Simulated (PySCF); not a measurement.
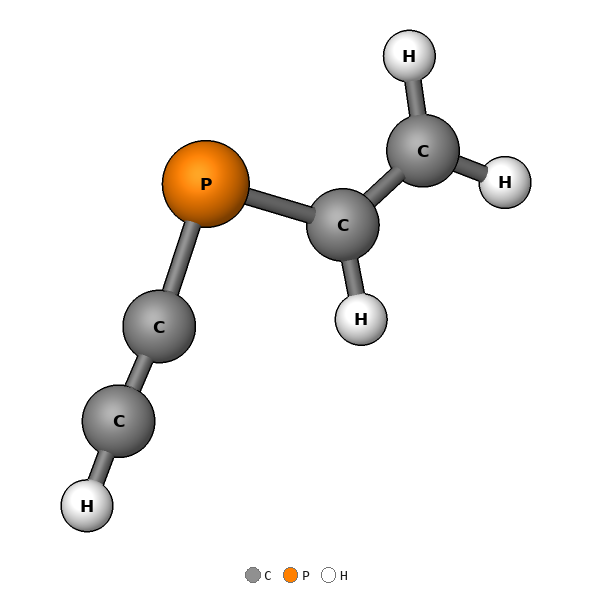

The species has charge −1 and is a spin singlet. Computed geometry: GFN2-xTB optimisation. No frequency run is at hand to confirm it as a minimum. Method: PBE0/def2-SVPD, gas phase (PySCF 2.14.0).

> Estimate the mean static polarisability.

98.0 bohr³.

The geometry is semi-empirical. Around P such bond lengths and angles can be off by a tenth of an ångström or more and by several degrees, and values that hang on the shape move with them.

Time and hardware: the TDDFT PBE0/def2-SVPD run behind this (9 atoms in its input) took 9.9 s on one thread (processor not recorded).
